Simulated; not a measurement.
## Geometry relaxation, with input and output: GeNH$_{4}$O

- system: GeNH$_{4}$O, multiplicity 2, SMILES [NH][GeH2][OH]
- method: wB97X-V/def2-SVP, UKS

The geometry comes from this level: PBE0-D4/def2-TZVP. Figures and captions count atoms from 1; the log counts them from 0 in places.

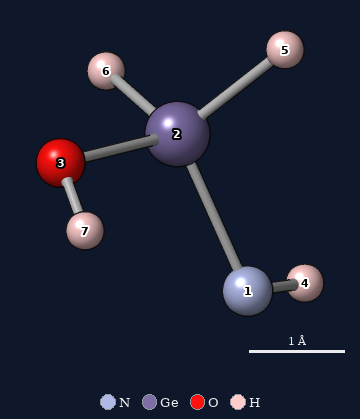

*The structure as given in the input (ball-and-stick view, seen at a tilt; atoms are numbered from 1 in the order of the input). Sticks mark near contacts.*

Bond lengths as drawn: Ge–H 1.54 Å, Ge–N 1.86 Å, Ge–O 1.77 Å, H–N 1.03 Å and H–O 0.96 Å.

Input:
```yaml
crystal:
  periodic: [false, false, false]
  atoms:
    - {symbol: N, position_ang: [-1.180000, -0.629600, -0.704300]}
    - {symbol: Ge, position_ang: [0.091800, 0.357900, 0.227300]}
    - {symbol: O, position_ang: [1.488100, -0.708500, 0.454200]}
    - {symbol: H, position_ang: [-2.073700, -0.127300, -0.724700]}
    - {symbol: H, position_ang: [0.468500, 1.575300, -0.644200]}
    - {symbol: H, position_ang: [-0.348300, 0.758200, 1.642900]}
    - {symbol: H, position_ang: [1.614800, -1.294000, -0.296700]}
basis:
  gaussian:
    orbitals: def2-SVP
relax: {}
hamiltonian:
  xc: {name: wB97X-V}
magnetization:
  spin_polarized: true
  initial_magnetization: 1
```

Launched with:
```bash
dft run input.yaml --threads 1 --pin off --max-ram 3480MiB --events-out events.jsonl --progress --plain --runs-dir runs
```

Output:
```
The last accepted step is kept in runs//last_step.txt (removed where the run ends without a failure and the disk answers)
Functional definition: wB97X-V
  name "wB97X-V"
  parameter omega = 0.3/bohr
  parameter cx = 0.167
  parameter cx1 = 0.603
  parameter cx2 = 1.194
  parameter css0 = 0.556
  parameter css1 = -0.257
  parameter cos0 = 1.219
  parameter cos1 = -1.850
  parameter b = 6.0
  parameter c = 0.01
  exchange = spin_sum(e_x_unif_sr(omega)*poly(b97_u_x, 1 - cx, cx1, cx2)) + cx*exact_x_sr(omega) + exact_x_lr(omega)
  correlation = spin_sum(e_c_pw_same_spin*poly(b97_u_same, css0, css1))
      + integral(e_c_pw_opposite_spin*poly(b97_u_opposite, cos0, cos1)) + vv10(b, c)
856 factors; integrals over basis functions are off by at most 2.7e-4 eV
226 factors; integrals over basis functions are off by at most 5.7e-7 eV
mean field evaluation 1: about -60096.5490 eV, gradient 3.8e1 eV
mean field evaluation 2: about -60096.0940 eV, gradient 4.2e1 eV
mean field evaluation 4: about -60102.5746 eV, gradient 2.0e0 eV
mean field evaluation 8: about -60102.6221 eV, gradient 2.5e-1 eV
mean field evaluation 16: about -60102.6235 eV, gradient 7.2e-4 eV
mean field -60102.62351102 eV, -2208.7306750085 hartree, gradient 4.6e-5 eV, S^2 0.753422; 2 other end points of the search recorded, 0 dependent functions left out
the calculation of the forces begins
reference -60102.62350955 eV, -2208.7306749547 hartree; 26, 25 occupied and 54, 55 virtual orbitals, 856 factors
relax step   1: F+E_penalty+E_count = -60102.62351102 eV  Δ(F+E_penalty+E_count) = +0.000e0 eV  max|allowed force component| = 2.733e-1 eV/Å  Δτ_max = 0.0000 Å  (50 SCF iters, accepted)
these checks for a lower state are left out or cut short: starts, cluster_reference, orbital_swaps, neighbouring_geometries, increment
856 factors; integrals over basis functions are off by at most 2.6e-4 eV
226 factors; integrals over basis functions are off by at most 5.8e-7 eV
mean field evaluation 32: about -60102.6257 eV, gradient 1.1e-3 eV
mean field -60102.62567345 eV, -2208.7307544764 hartree, gradient 1.7e-5 eV, S^2 0.753431; 0 other end points of the search recorded, 0 dependent functions left out
the calculation of the forces begins
reference -60102.62567198 eV, -2208.7307544225 hartree; 26, 25 occupied and 54, 55 virtual orbitals, 856 factors
relax step   2: F+E_penalty+E_count = -60102.62567345 eV  Δ(F+E_penalty+E_count) = -2.162e-3 eV  max|allowed force component| = 7.224e-2 eV/Å  Δτ_max = 0.0115 Å  (39 SCF iters, accepted)
these checks for a lower state are left out or cut short: starts, cluster_reference, orbital_swaps, neighbouring_geometries, increment
856 factors; integrals over basis functions are off by at most 2.7e-4 eV
226 factors; integrals over basis functions are off by at most 5.9e-7 eV
mean field -60102.62582599 eV, -2208.7307600822 hartree, gradient 1.6e-5 eV, S^2 0.753433; 0 other end points of the search recorded, 0 dependent functions left out
the calculation of the forces begins
reference -60102.62582453 eV, -2208.7307600283 hartree; 26, 25 occupied and 54, 55 virtual orbitals, 856 factors
relax step   3: F+E_penalty+E_count = -60102.62582599 eV  Δ(F+E_penalty+E_count) = -1.525e-4 eV  max|allowed force component| = 1.201e-2 eV/Å  Δτ_max = 0.0029 Å  (47 SCF iters, accepted)
these checks for a lower state are left out or cut short: starts, cluster_reference, orbital_swaps, neighbouring_geometries, increment
856 factors; integrals over basis functions are off by at most 2.7e-4 eV
226 factors; integrals over basis functions are off by at most 5.9e-7 eV
mean field -60102.62584237 eV, -2208.7307606840 hartree, gradient 2.2e-5 eV, S^2 0.753433; 0 other end points of the search recorded, 0 dependent functions left out
the calculation of the forces begins
reference -60102.62584090 eV, -2208.7307606301 hartree; 26, 25 occupied and 54, 55 virtual orbitals, 856 factors
relax step   4: F+E_penalty+E_count = -60102.62584237 eV  Δ(F+E_penalty+E_count) = -1.637e-5 eV  max|allowed force component| = 9.730e-3 eV/Å  Δτ_max = 0.0018 Å  (50 SCF iters, accepted)
856 factors; integrals over basis functions are off by at most 2.7e-4 eV
226 factors; integrals over basis functions are off by at most 5.9e-7 eV
mean field evaluation 64: about -60102.6258 eV, gradient 1.7e-3 eV
```

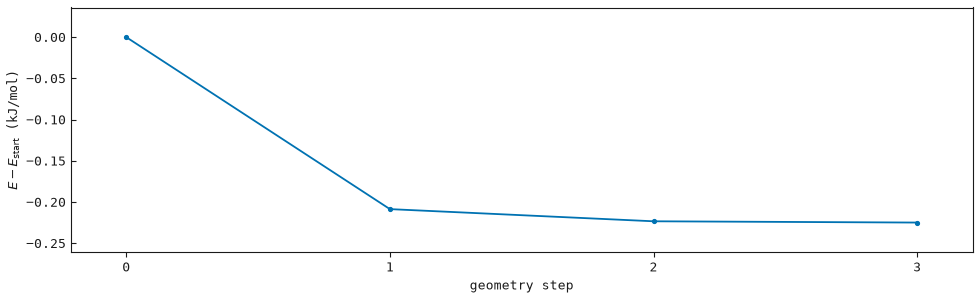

*Progress of the relaxation, step by step (the first geometry is step 0 here and step 1 in the log).*

The largest moves after the best rigid fit, 0.014 Å, are those of H4 and H7. Largest moves by element: H 0.014 Å, N 0.007 Å, Ge 0.004 Å, O 0.004 Å. Among the contacts that change: N1–H4 1.025 → 1.032 Å, O3–H7 0.961 → 0.965 Å. The energy falls by 0.22 kJ/mol in 3 geometry steps. The largest force component goes from 0.27 to 0.0097 eV/Å. (Atoms are counted from 1 in the order of the input.)

```
mean field -60102.62584237 eV, -2208.7307606840 hartree, gradient 2.2e-5 eV, S^2 0.753433; 3 other end points of the search recorded, 0 dependent functions left out
the calculation of the forces begins
reference -60102.62584090 eV, -2208.7307606301 hartree; 26, 25 occupied and 54, 55 virtual orbitals, 856 factors
Total energy: -60102.62584090 eV, -2208.7307606301 hartree
Atom 0 at    -1.179093    -0.623345    -0.707804 Å, force    -0.005740     0.004653    -0.000499 eV/Å
Atom 1 at     0.095232     0.356745     0.224854 Å, force     0.002078    -0.002300     0.002650 eV/Å
Atom 2 at     1.489411    -0.711594     0.456639 Å, force    -0.006370    -0.002162    -0.009730 eV/Å
Atom 3 at    -2.084277    -0.127050    -0.716249 Å, force     0.005210    -0.003771     0.000404 eV/Å
Atom 4 at     0.467444     1.577007    -0.641066 Å, force     0.000281     0.000105    -0.000599 eV/Å
Atom 5 at    -0.354755     0.759921     1.634678 Å, force     0.000409     0.000535     0.000368 eV/Å
Atom 6 at     1.627238    -1.299685    -0.296552 Å, force     0.004131     0.002940     0.007407 eV/Å
Dipole moment:    -0.254440     0.252018    -0.136879 e Å
```

Trajectory as extended XYZ (Å, eV, eV/Å), 4 frames, from step=1 to step=4:
```
7
Properties=species:S:1:pos:R:3:forces:R:3 step=1 energy=-60102.62351
N    -1.1800   -0.6296   -0.7043    0.2680  -0.0849   0.0389
Ge    0.0918    0.3579    0.2273    0.0349  -0.0059   0.0019
O     1.4881   -0.7085    0.4542   -0.0429   0.1471   0.1846
H    -2.0737   -0.1273   -0.7247   -0.2733   0.1252  -0.0153
H     0.4685    1.5753   -0.6442   -0.0314  -0.0151   0.0259
H    -0.3483    0.7582    1.6429   -0.0141   0.0053  -0.0437
H     1.6148   -1.2940   -0.2967    0.0588  -0.1717  -0.1923
7
Properties=species:S:1:pos:R:3:forces:R:3 step=2 energy=-60102.62567
N    -1.1798   -0.6249   -0.7053    0.0722  -0.0240   0.0076
Ge    0.0966    0.3558    0.2256   -0.0213  -0.0011  -0.0016
O     1.4915   -0.7123    0.4563   -0.0295   0.0439   0.0249
H    -2.0813   -0.1255   -0.7194   -0.0551   0.0302   0.0016
H     0.4640    1.5777   -0.6404    0.0094  -0.0065  -0.0012
H    -0.3545    0.7610    1.6346    0.0047  -0.0047   0.0034
H     1.6246   -1.2999   -0.2969    0.0195  -0.0377  -0.0347
7
Properties=species:S:1:pos:R:3:forces:R:3 step=3 energy=-60102.62583
N    -1.1789   -0.6241   -0.7067    0.0000   0.0045   0.0008
Ge    0.0955    0.3568    0.2254   -0.0002  -0.0037   0.0007
O     1.4902   -0.7112    0.4563   -0.0095  -0.0009  -0.0120
H    -2.0832   -0.1266   -0.7176    0.0014  -0.0023   0.0008
H     0.4667    1.5770   -0.6410    0.0009   0.0003   0.0000
H    -0.3547    0.7601    1.6351    0.0012   0.0002   0.0006
H     1.6256   -1.2999   -0.2969    0.0061   0.0019   0.0091
7
Properties=species:S:1:pos:R:3:forces:R:3 step=4 energy=-60102.62584
N    -1.1791   -0.6233   -0.7078   -0.0057   0.0047  -0.0005
Ge    0.0952    0.3567    0.2249    0.0021  -0.0023   0.0027
O     1.4894   -0.7116    0.4566   -0.0064  -0.0022  -0.0097
H    -2.0843   -0.1270   -0.7162    0.0052  -0.0038   0.0004
H     0.4674    1.5770   -0.6411    0.0003   0.0001  -0.0006
H    -0.3548    0.7599    1.6347    0.0004   0.0005   0.0004
H     1.6272   -1.2997   -0.2966    0.0041   0.0029   0.0074
```

Results in brief:

- outcome: converged
- total energy: −2208.730761 hartree
- basis functions: 80
- largest force: 0.012 eV/Å
- ⟨S²⟩: 0.753
- SCF solution under orbital rotations: stable
- dipole moment: 1.84 D
- hardware: 1 thread of Arm Neoverse V2, 24 GiB of memory available, shared host
- wall time: 67 s
- peak memory: 0.32 GiB
